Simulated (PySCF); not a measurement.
**Run report: NO (charge +1), geometry relaxation**

System: NO (nitrosyl), charge +1, SMILES N#[O+].
Method: PBE/aug-cc-pVDZ, RKS (PySCF 2.14.0).

Figures and captions count atoms from 1; the log counts them from 0 in places.

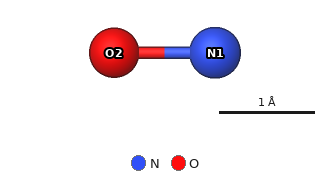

Fig. 1: The starting structure (ball-and-stick view, seen on its broad side; atoms are numbered from 1 in the order of the input).

Input (job.py):
```python
import numpy
from pyscf import gto, dft, symm
from pyscf.hessian import thermo
from pyscf.geomopt.geometric_solver import kernel as optimise

mol = gto.M(
    atom='''
N    0.000000   0.000000  -0.531610
O    0.000000   0.000000   0.531610
''',
    basis='aug-cc-pvdz',
    verbose=3,
    max_memory=1860,
    charge=1,
)

calc0 = dft.RKS(mol)
calc0.xc = 'pbe'
calc0 = calc0.density_fit(auxbasis='cc-pvtz-jkfit')
calc0.conv_tol = 1e-10
calc0.grids.level = 4
converged, mol_eq = optimise(calc0, maxsteps=60, convergence_set='GAU_TIGHT')
print('converged:', converged)
print(mol_eq.tostring())

calc0.reset(mol_eq)
mol = mol_eq
calc0.kernel()
if not calc0.converged:
    calc0 = calc0.newton().run(calc0.mo_coeff, calc0.mo_occ)
e_final = calc0.e_tot
print('E = %.10f Eh' % e_final)
hess = calc0.Hessian().kernel()
modes = thermo.harmonic_analysis(mol, hess)
print('frequencies (1/cm)', numpy.round(modes['freq_wavenumber'], 1))
symm.geom.TOLERANCE = 1e-3  # for the symmetry number
th = thermo.thermo(calc0, modes['freq_au'], 298.15, 101325)
thermo.dump_thermo(mol, th)
```

Command:
```bash
OMP_NUM_THREADS=1 python job.py
```

The program's output:
```
#|     Arguments passed to driver run_optimizer():      |#
convergence_set           GAU_TIGHT
customengine              <pyscf.geomopt.geometric_solver.PySCFEngine object>
maxiter                   60
----------------------------------------------------------
Custom engine selected.
Bonds will be generated from interatomic distances less than 1.20 times sum of covalent radii
6 internal coordinates being used (instead of 6 Cartesians)
Internal coordinate system (atoms numbered from 1):
Distance 1-2
Translation-X 1-2
Translation-Y 1-2
Translation-Z 1-2
Rotation-A 1-2
Rotation-B 1-2
Rotation-C 1-2
<class 'geometric.internal.Distance'> : 1
<class 'geometric.internal.TranslationX'> : 1
<class 'geometric.internal.TranslationY'> : 1
<class 'geometric.internal.TranslationZ'> : 1
<class 'geometric.internal.RotationA'> : 1
<class 'geometric.internal.RotationB'> : 1
<class 'geometric.internal.RotationC'> : 1
> ===== Optimization Info: ====
> Job type: Energy minimization
> Maximum number of optimization cycles: 60
> Initial / maximum trust radius (Angstrom): 0.100 / 0.300
> Convergence Criteria:
> Will converge when all 5 criteria are reached:
>  |Delta-E| < 1.00e-06
>  RMS-Grad  < 1.00e-05
>  Max-Grad  < 1.50e-05
>  RMS-Disp  < 4.00e-05
>  Max-Disp  < 6.00e-05
> === End Optimization Info ===

Geometry optimization cycle 1
Cartesian coordinates (Angstrom)
 Atom        New coordinates             dX        dY        dZ
   N   0.000000   0.000000  -0.531610    0.000000  0.000000  0.000000
   O   0.000000   0.000000   0.531610    0.000000  0.000000  0.000000

WARN: Mole.unit (angstrom) is changed to Bohr

converged SCF energy = -129.430917496851
--------------- DFRKS_Scanner gradients ---------------
         x                y                z
0 N    -0.0000000000     0.0000000000     0.0540720813
1 O    -0.0000000000     0.0000000000    -0.0540725209
----------------------------------------------
cycle 1: E = -129.430917497  dE = -129.431  norm(grad) = 0.0764698
Step    0 : Gradient = 5.407e-02/5.407e-02 (rms/max) Energy = -129.4309174969
Hessian Eigenvalues: 5.00000e-02 5.00000e-02 5.00000e-02 ... 5.00000e-02 5.00000e-02 2.19664e+00

Geometry optimization cycle 2
Cartesian coordinates (Angstrom)
 Atom        New coordinates             dX        dY        dZ
   N   0.000000  -0.000000  -0.538118    0.000000 -0.000000 -0.006508
   O   0.000000  -0.000000   0.538128    0.000000 -0.000000  0.006518
converged SCF energy = -129.431723592893
--------------- DFRKS_Scanner gradients ---------------
         x                y                z
0 N     0.0000000000    -0.0000000000     0.0121263970
1 O     0.0000000000     0.0000000000    -0.0121265000
----------------------------------------------
cycle 2: E = -129.431723593  dE = -0.000806096  norm(grad) = 0.0171494
Step    1 : Displace = 6.513e-03/6.513e-03 (rms/max) Trust = 1.000e-01 (=) Grad = 1.213e-02/1.213e-02 (rms/max) E (change) = -129.4317235929 (-8.061e-04) Quality = 1.211
Hessian Eigenvalues: 5.00000e-02 5.00000e-02 5.00000e-02 ... 5.00000e-02 5.00000e-02 1.70401e+00

Geometry optimization cycle 3
Cartesian coordinates (Angstrom)
 Atom        New coordinates             dX        dY        dZ
   N  -0.000000   0.000000  -0.540000   -0.000000  0.000000 -0.001882
   O   0.000000  -0.000000   0.540012   -0.000000 -0.000000  0.001884
converged SCF energy = -129.431769289179
--------------- DFRKS_Scanner gradients ---------------
         x                y                z
0 N     0.0000000000    -0.0000000000     0.0007716491
1 O    -0.0000000000     0.0000000000    -0.0007716266
----------------------------------------------
cycle 3: E = -129.431769289  dE = -4.56963e-05  norm(grad) = 0.00109126
Step    2 : Displace = 1.883e-03/1.883e-03 (rms/max) Trust = 1.414e-01 (+) Grad = 7.716e-04/7.716e-04 (rms/max) E (change) = -129.4317692892 (-4.570e-05) Quality = 1.059
Hessian Eigenvalues: 5.00000e-02 5.00000e-02 5.00000e-02 ... 5.00000e-02 5.00000e-02 1.59558e+00

Geometry optimization cycle 4
Cartesian coordinates (Angstrom)
 Atom        New coordinates             dX        dY        dZ
   N  -0.000000   0.000000  -0.540128   -0.000000  0.000000 -0.000128
   O   0.000000  -0.000000   0.540140    0.000000 -0.000000  0.000128
converged SCF energy = -129.431769478698
--------------- DFRKS_Scanner gradients ---------------
         x                y                z
0 N     0.0000000000     0.0000000000     0.0000123360
1 O    -0.0000000000    -0.0000000000    -0.0000123071
----------------------------------------------
cycle 4: E = -129.431769479  dE = -1.8952e-07  norm(grad) = 1.74253e-05
Step    3 : Displace = 1.280e-04/1.280e-04 (rms/max) Trust = 2.000e-01 (+) Grad = 1.232e-05/1.234e-05 (rms/max) E (change) = -129.4317694787 (-1.895e-07) Quality = 1.016
Hessian Eigenvalues: 5.00000e-02 5.00000e-02 5.00000e-02 ... 5.00000e-02 5.00000e-02 1.57010e+00

Geometry optimization cycle 5
Cartesian coordinates (Angstrom)
 Atom        New coordinates             dX        dY        dZ
   N  -0.000000   0.000000  -0.540131   -0.000000 -0.000000 -0.000002
   O   0.000000  -0.000000   0.540142    0.000000  0.000000  0.000002
converged SCF energy = -129.43176947871
--------------- DFRKS_Scanner gradients ---------------
         x                y                z
0 N     0.0000000000     0.0000000000     0.0000003691
1 O     0.0000000000    -0.0000000000    -0.0000003400
----------------------------------------------
cycle 5: E = -129.431769479  dE = -1.13687e-11  norm(grad) = 5.01821e-07
```

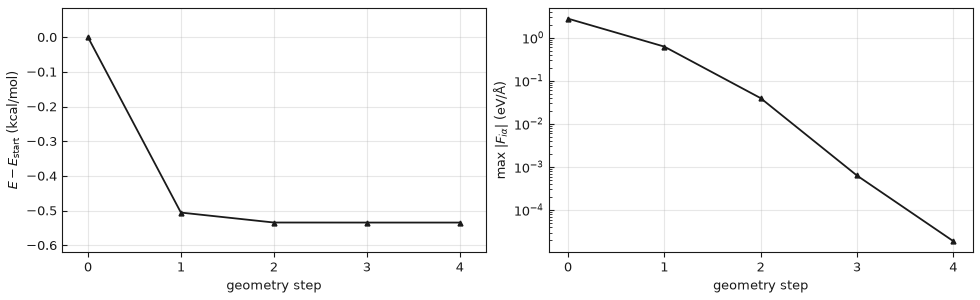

Fig. 2: Progress of the relaxation, step by step (steps are counted from 0). After 4 geometry steps the energy has fallen by 0.53 kcal/mol. Largest force component: 2.8 eV/Å at the start, under 0.0001 eV/Å at the end. The largest moves after the best rigid fit, 0.009 Å, are those of N1 and O2. By element the largest moves are N 0.009 Å, O 0.009 Å. Distances before and after: N1–O2 1.063 → 1.080 Å. (Atoms are counted from 1 in the order of the input.)

```
Step    4 : Displace = 2.076e-06/2.076e-06 (rms/max) Trust = 2.828e-01 (+) Grad = 3.548e-07/3.691e-07 (rms/max) E (change) = -129.4317694787 (-1.137e-11) Quality = 0.235
Hessian Eigenvalues: 5.00000e-02 5.00000e-02 5.00000e-02 ... 5.00000e-02 5.00000e-02 1.57010e+00
Converged! =D

converged: True
N          -0.00000000        0.00000000       -0.54013053
O           0.00000000       -0.00000000        0.54014156
converged SCF energy = -129.431769478746
E = -129.4317694787 Eh
frequencies (1/cm) [2356.2]
temperature 298.1500 [K]
pressure 101325.00 [Pa]
Rotational constants [GHz] inf 57.98572 57.98572
Symmetry number 1
Zero-point energy (ZPE) 0.00537 [Eh]   14093.458 [J/mol]
                           tot       elec      trans        rot        vib
Entropy [J/mol/K]       198.345      0.000    151.167     47.177      0.001
Cv [J/mol/K]             20.799      0.000     12.472      8.314      0.012
Cp [J/mol/K]             29.113      0.000     20.786      8.314      0.012
Internal energy [J/mol]                      3718.434   2478.956  14093.783
Internal energy [Eh]   -129.42404  -129.43177
Enthalpy [J/mol]                             6197.391   2478.956  14093.783
Enthalpy [Eh]          -129.42310
Gibbs free energy [J/mol]                  -38873.049 -11586.918  14093.430
Gibbs free energy [Eh] -129.44562
```

Trajectory as extended XYZ (Å, eV, eV/Å), 5 frames, from step=0 to step=4:
```
2
Properties=species:S:1:pos:R:3:forces:R:3 step=0 energy=-3521.99469
N     0.0000    0.0000   -0.5316    0.0000   0.0000  -2.7805
O     0.0000    0.0000    0.5316    0.0000   0.0000   2.7805
2
Properties=species:S:1:pos:R:3:forces:R:3 step=1 energy=-3522.01662
N     0.0000    0.0000   -0.5381    0.0000   0.0000  -0.6236
O     0.0000    0.0000    0.5381    0.0000   0.0000   0.6236
2
Properties=species:S:1:pos:R:3:forces:R:3 step=2 energy=-3522.01787
N     0.0000    0.0000   -0.5400    0.0000   0.0000  -0.0397
O     0.0000    0.0000    0.5400    0.0000   0.0000   0.0397
2
Properties=species:S:1:pos:R:3:forces:R:3 step=3 energy=-3522.01787
N     0.0000    0.0000   -0.5401    0.0000   0.0000  -0.0006
O     0.0000    0.0000    0.5401    0.0000   0.0000   0.0006
2
Properties=species:S:1:pos:R:3:forces:R:3 step=4 energy=-3522.01787
N     0.0000    0.0000   -0.5401    0.0000   0.0000   0.0000
O     0.0000    0.0000    0.5401    0.0000   0.0000   0.0000
```

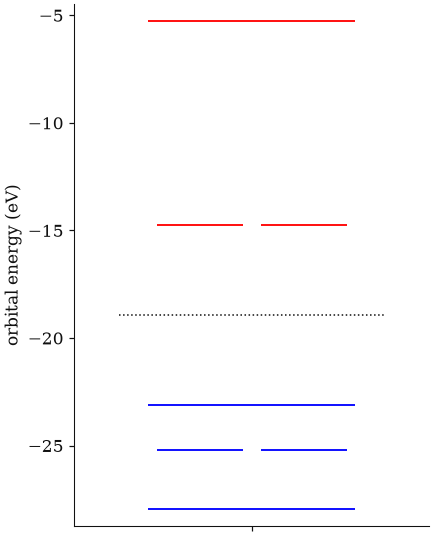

Fig. 3: Orbital energies near the frontier; the dotted line parts filled from empty levels, and levels within 0.02 eV of each other stand side by side. Highest filled −23.11 eV, lowest empty −14.76 eV, 8.35 eV apart.

Key numbers:

```json
{"quantity": "outcome", "value": "converged"}
{"quantity": "total energy", "value": "−129.431769 hartree"}
{"quantity": "basis functions", "value": "46"}
{"quantity": "HOMO", "value": "−23.11 eV"}
{"quantity": "LUMO", "value": "−14.76 eV"}
{"quantity": "zero-point energy", "value": "0.005368 hartree"}
{"quantity": "wavenumbers, lowest and highest", "value": "2356 cm⁻¹"}
{"quantity": "hardware", "value": "1 thread of Arm Neoverse V2, 24 GiB of memory available, shared host"}
{"quantity": "wall time", "value": "14 s"}
{"quantity": "peak memory", "value": "0.59 GiB"}
```

Remarks:

The record of the run, not the program, notes: dipole of an ion depends on the origin.
